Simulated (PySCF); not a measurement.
**Run report: C6H7O2P, spin–spin coupling calculation**

System: C6H7O2P.
Method: KT2/6-311G** indirect spin-spin coupling, non-relativistic, gas phase (PySCF 2.14.0).

Some settings of this run were made unusual or wrong on purpose. The geometry comes from this level: GFN2-xTB. Figures and captions count atoms from 1; the log counts them from 0 in places.

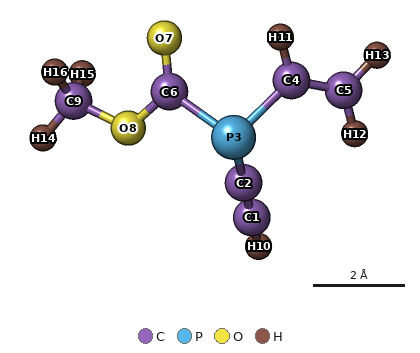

**Figure 1.** The structure as given in the input (ball-and-stick view, seen at a tilt; atoms are numbered from 1 in the order of the input). Bond lengths as drawn: C–C 1.20 to 1.32 Å, C–H 1.05 to 1.09 Å, C–O 1.20 to 1.42 Å and C–P 1.76 to 1.85 Å.

Input file
```
{"job": {"kind": "j", "xc": "KT2", "basis": "6-311G**", "scf": {"guess": "1e", "max_cycle": 78}}, "charge": 0, "multiplicity": 1}
C     -0.921485     2.481667    -0.781699
C     -0.723508     1.553210    -0.043639
P     -0.471892     0.293200     1.161448
C     -1.797772    -0.865328     0.702928
C     -2.968527    -0.515306     0.198110
C      0.893181    -0.610295     0.290464
O      0.977270    -1.806312     0.206769
O      1.804232     0.263220    -0.118463
C      2.977967    -0.263926    -0.728834
H     -1.086514     3.266696    -1.461040
H     -1.562523    -1.895472     0.942664
H     -3.203940     0.512680    -0.027248
H     -3.733861    -1.243627    -0.016415
H      3.666686     0.569993    -0.834451
H      2.733815    -0.684851    -1.705912
H      3.409272    -1.046605    -0.101800
```

The first line tells a small driver script what to run in PySCF; the rest is the geometry in Å.

Run on 1 CPU thread, shared host.

Run as:
```bash
OMP_NUM_THREADS=1 python <driver script> task.json out
```

Log
```
final grid: 139200 points
cycle   1  E = -408.3068731625  dE =  1.038e+02  |g| = 1.903e+01  |ddm| = 9.144e+01
cycle   2  E = -429.0573000716  dE = -2.075e+01  |g| = 3.406e+01  |ddm| = 9.056e+01
cycle   3  E = -601.8538766290  dE = -1.728e+02  |g| = 2.240e+01  |ddm| = 2.046e+01
cycle   4  E = -640.5308874512  dE = -3.868e+01  |g| = 1.828e+01  |ddm| = 2.330e+01
cycle   5  E = -677.4901110870  dE = -3.696e+01  |g| = 1.394e+01  |ddm| = 2.014e+01
cycle   6  E = -639.2231872139  dE =  3.827e+01  |g| = 1.226e+01  |ddm| = 2.307e+01
cycle   7  E = -637.5391315794  dE =  1.684e+00  |g| = 1.219e+01  |ddm| = 4.188e+01
cycle   8  E = -710.6706884688  dE = -7.313e+01  |g| = 8.028e+00  |ddm| = 3.664e+01
cycle   9  E = -708.8771762881  dE =  1.794e+00  |g| = 5.737e+00  |ddm| = 1.657e+01
cycle  10  E = -673.3411622950  dE =  3.554e+01  |g| = 1.132e+01  |ddm| = 2.563e+01
cycle  11  E = -731.2944599635  dE = -5.795e+01  |g| = 2.898e+00  |ddm| = 2.062e+01
cycle  12  E = -730.7747071670  dE =  5.198e-01  |g| = 3.008e+00  |ddm| = 4.906e+00
cycle  13  E = -733.3142209885  dE = -2.540e+00  |g| = 1.613e+00  |ddm| = 3.768e+00
cycle  14  E = -733.6738658835  dE = -3.596e-01  |g| = 8.967e-01  |ddm| = 1.521e+00
cycle  15  E = -733.8487476220  dE = -1.749e-01  |g| = 3.863e-01  |ddm| = 1.036e+00
cycle  16  E = -733.8718486612  dE = -2.310e-02  |g| = 2.087e-01  |ddm| = 4.356e-01
cycle  17  E = -733.8805359359  dE = -8.687e-03  |g| = 7.681e-02  |ddm| = 1.855e-01
cycle  18  E = -733.8815261879  dE = -9.903e-04  |g| = 4.379e-02  |ddm| = 7.633e-02
cycle  19  E = -733.8819855100  dE = -4.593e-04  |g| = 1.299e-02  |ddm| = 3.674e-02
cycle  20  E = -733.8820263853  dE = -4.088e-05  |g| = 5.190e-03  |ddm| = 1.517e-02
cycle  21  E = -733.8820336107  dE = -7.225e-06  |g| = 9.528e-04  |ddm| = 4.884e-03
cycle  22  E = -733.8820337832  dE = -1.725e-07  |g| = 5.034e-04  |ddm| = 1.343e-03
cycle  23  E = -733.8820338457  dE = -6.254e-08  |g| = 7.664e-05  |ddm| = 5.407e-04
cycle  24  E = -733.8820338458  dE = -9.686e-11  |g| = 8.324e-05  |ddm| = 1.303e-04
cycle  25  E = -733.8820338473  dE = -1.505e-09  |g| = 8.159e-06  |ddm| = 7.085e-05
cycle  26  E = -733.8820338473  dE =  1.683e-11  |g| = 1.172e-05  |ddm| = 1.815e-05
converged SCF energy = -733.8820338473

Indirect spin-spin couplings (Hz)
  i      j    bonds     total        FC       PSO       DSO        SD
  0 C    2 P    2     -8.110    -3.521    -4.325    -0.139    -0.124
  0 C    9 H    1    246.234   246.523    -0.785     0.496         -
  0 C   10 H    4      1.718     1.813     0.261    -0.355         -
  0 C   11 H    5      0.160     0.333    -0.385     0.212         -
  1 C    2 P    1    -54.282   -49.009    -7.352     0.291     1.788
  1 C    9 H    2     48.965    45.523     4.545    -1.103         -
  1 C   10 H    3      7.726     7.846     0.220    -0.340         -
  1 C   11 H    4     -1.091    -1.289    -0.279     0.477         -
  1 C   12 H    4     -1.229    -1.197     0.174    -0.205         -
  1 C   14 H    5      0.297     0.294     0.045    -0.042         -
  1 C   15 H    5      0.351     0.379     0.192    -0.221         -
  2 P    3 C    1    -43.806   -41.321    -6.429     0.265     3.679
  2 P    4 C    2     -4.098    -3.323    -0.918    -0.034     0.176
  2 P    5 C    1    -39.645   -37.243    -5.862     0.395     3.064
  2 P    6 O    2      9.330     4.132     6.311     0.028    -1.142
  2 P    7 O    2    -34.725   -36.249     1.233    -0.036     0.326
  2 P    8 C    3     -0.844    -1.077    -0.121    -0.117     0.470
  2 P    9 H    3     -1.900    -0.995    -0.399    -0.576     0.071
  2 P   10 H    2     40.587    40.989    -0.313    -0.106     0.017
  2 P   11 H    3      9.245     9.559    -0.139     0.078    -0.253
  2 P   12 H    3     19.772    19.712     0.327    -0.575     0.308
  2 P   13 H    4     -0.593    -0.491     0.285    -0.386    -0.001
  2 P   14 H    4      2.824     2.819     0.245    -0.387     0.147
  2 P   15 H    4     -0.845    -0.824     0.194    -0.342     0.127
  3 C    9 H    4     -2.271    -2.118     0.080    -0.233         -
  3 C   10 H    1    155.308   154.259     0.036     1.012         -
  3 C   11 H    2     -2.105    -0.479    -1.233    -0.393         -
  3 C   12 H    2      4.205     5.836    -1.174    -0.457         -
  3 C   14 H    5      0.205     0.228     0.078    -0.101         -
  4 C   10 H    2      0.212     1.778    -1.094    -0.472         -
  4 C   11 H    1    146.029   144.949     0.371     0.709         -
  4 C   12 H    1    148.626   147.548     0.447     0.631         -
  5 C    9 H    4     -2.761    -2.693     0.097    -0.165         -
  5 C   10 H    3      1.184     1.299    -0.378     0.263         -
  5 C   11 H    4     -2.096    -2.057     0.069    -0.109         -
  5 C   12 H    4     -1.560    -1.533     0.130    -0.157         -
  5 C   13 H    3      9.931    10.048     0.393    -0.509         -
  5 C   14 H    3      0.996     1.188    -0.185    -0.007         -
  5 C   15 H    3      2.161     2.408    -0.341     0.094         -
  6 O   10 H    4     -0.151    -0.237     0.302    -0.216         -
  6 O   13 H    4     -0.155    -0.370    -0.029     0.244         -
  6 O   14 H    4      0.294     0.099     0.240    -0.045         -
  7 O   10 H    4      0.412     0.336    -0.062     0.139         -
  7 O   12 H    5     -0.796    -0.808    -0.110     0.122         -
  7 O   13 H    2    -15.275   -14.709    -0.584     0.018         -
  7 O   14 H    2     -1.688    -1.113    -0.644     0.070         -
  7 O   15 H    2     -1.026    -0.395    -0.709     0.078         -
  8 C   13 H    1    136.021   135.053     0.210     0.758         -
  8 C   14 H    1    131.029   130.031     0.191     0.807         -
  8 C   15 H    1    129.355   128.370     0.162     0.823         -
  9 H   10 H    5     -0.396    -0.081     0.908    -1.222         -
  9 H   12 H    6     -0.241    -0.072     0.626    -0.795         -
  9 H   15 H    7     -0.209    -0.028     0.688    -0.869         -
 10 H   11 H    3     18.653    19.531     2.136    -3.014         -
 10 H   12 H    3     11.844    12.178     0.172    -0.506         -
 10 H   13 H    6     -0.171     0.045     0.763    -0.979         -
 11 H   12 H    2     -2.303    -2.142     3.142    -3.302         -
 11 H   13 H    7     -0.182    -0.022     0.479    -0.639         -
 11 H   15 H    7     -0.189     0.009     0.588    -0.787         -
 12 H   13 H    7     -0.199    -0.034     0.582    -0.747         -
 12 H   15 H    7     -0.152     0.002     0.520    -0.674         -
 13 H   14 H    2    -11.910   -11.617     2.311    -2.604         -
 13 H   15 H    2    -11.715   -11.420     2.292    -2.588         -
 14 H   15 H    2    -13.337   -13.140     2.062    -2.259         -
```

Outcome

| quantity | value |
| --- | --- |
| outcome | converged |
| total energy | −733.882034 hartree |
| HOMO | −5.76 eV |
| LUMO | −1.26 eV |
| dipole moment | 1.85 D |
| wall time | 1.9 min |
| peak memory | 0.74 GiB |

Some settings of this run were drawn to be unusual or wrong. It converged; results that depend on the unusual settings are not reference values.

Hardware used: one thread of Arm Neoverse N1. The machine was shared with other jobs.
